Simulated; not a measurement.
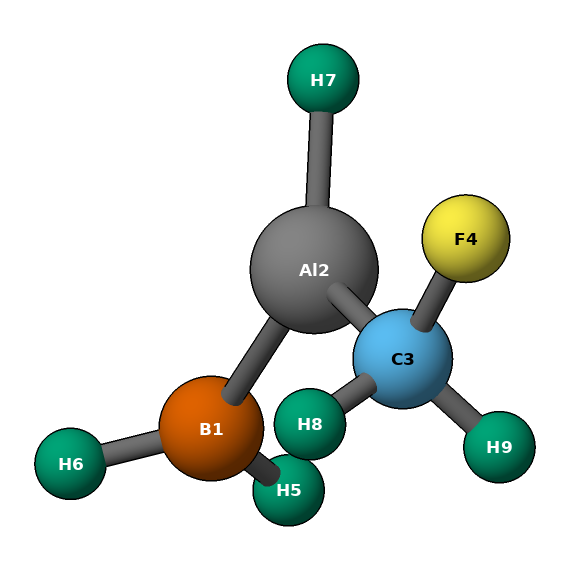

The questions are on Mulliken charges. The geometry was computed by an optimisation with PBE0-D4/def2-TZVP. No frequency run is at hand to confirm it as a minimum. Properties computed with RKS PBE0-D4/def2-TZVP.

Give the Mulliken charges atom by atom.

```
atom  value (e)
  B1      −0.13
 Al2       0.32
  C3      −0.18
  F4      −0.24
  H5       0.04
  H6       0.04
  H7      −0.09
  H8       0.12
  H9       0.12
```

Mulliken values depend strongly on the basis set and can even reverse the polarity of a bond.

A run of the PBE0-D4/def2-TZVP calculation behind this (9 atoms in its input) took 20 s on 2 threads of Arm Neoverse V2. The host was shared, and the program was a development build.
